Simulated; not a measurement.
**Ligand exchange: CH3Na + SiH(CH3)2I → NaI + SiH(CH3)3**

Species: CH3Na `[CH3][Na]`, singlet; SiH(CH3)2I, singlet; NaI (Sodium Iodide), singlet; SiH(CH3)3 (trimethylsilane), singlet. The partners trade CH3 for I: Na–CH3 and Si–I bonds give way to Na–I and Si–CH3.

Shapes, held fixed at every level: PBE0-D4/def2-TZVP. Programs: an electronic-structure code. The zero-point and thermal change to 298 K, harmonic and unscaled (PBE0-D4/def2-TZVP), is +7.5 kJ/mol.

| level | kind | ΔH(298 K) (kJ/mol) | less CCSD(T)/def2-TZVPP |
| --- | --- | --- | --- |
| HF/def2-SVP | Hartree–Fock | -260.2 | -55.9 |
| HF/def2-TZVPP | Hartree–Fock | -250.5 | -46.2 |
| r2SCAN-D4/def2-TZVPP | meta-GGA | -209.7 | -5.4 |
| BHLYP-D4/def2-TZVPP | global hybrid | -216.0 | -11.7 |
| r2SCAN0-D4/def2-TZVPP | global hybrid | -219.3 | -15.0 |
| MP2/def2-SVP | perturbation theory | -229.2 | -24.9 |
| CCSD(T)/def2-SVP | coupled cluster or CI | -226.4 | -22.1 |
| CCSD(T)/def2-TZVPP | coupled cluster or CI | -204.3 | 0.0 |

The highest level, CCSD(T)/def2-TZVPP, gives ΔH(298 K) = -204.3 kJ/mol; the levels span -260.2 to -204.3. The column of differences is taken from that level and isn't an error. No measured value is set beside it here. For atoms past krypton def2 sets carry core potentials with scalar relativity. Correlated rows may include outer-core shells of I, Na, which these sets cover unevenly.

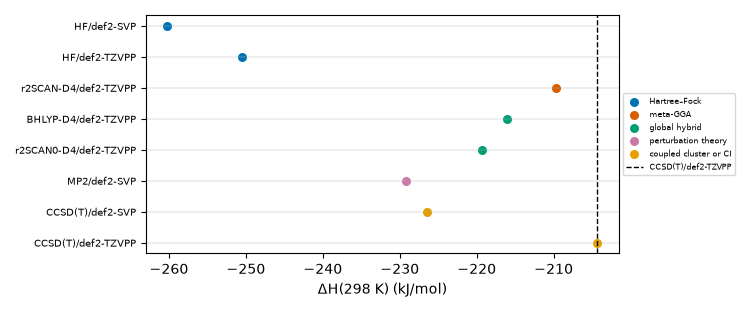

The values of the table, level by level.

Timing: 24 timed runs behind this (inputs of 2 to 14 atoms) took 0.36 s to 4.1 min of wall time each (median 5.4 s), on 2 to 4 threads of AMD EPYC 7R13 or Arm Neoverse V2 (where recorded). For example: BHLYP-D4/def2-TZVPP single point (4 runs), 0.75 to 4.8 s each; CCSD(T)/def2-TZVPP single point (4 runs), 2.4 s to 3.9 min each. This isn't a like-for-like benchmark. Some hosts were shared, and the program was a development build.
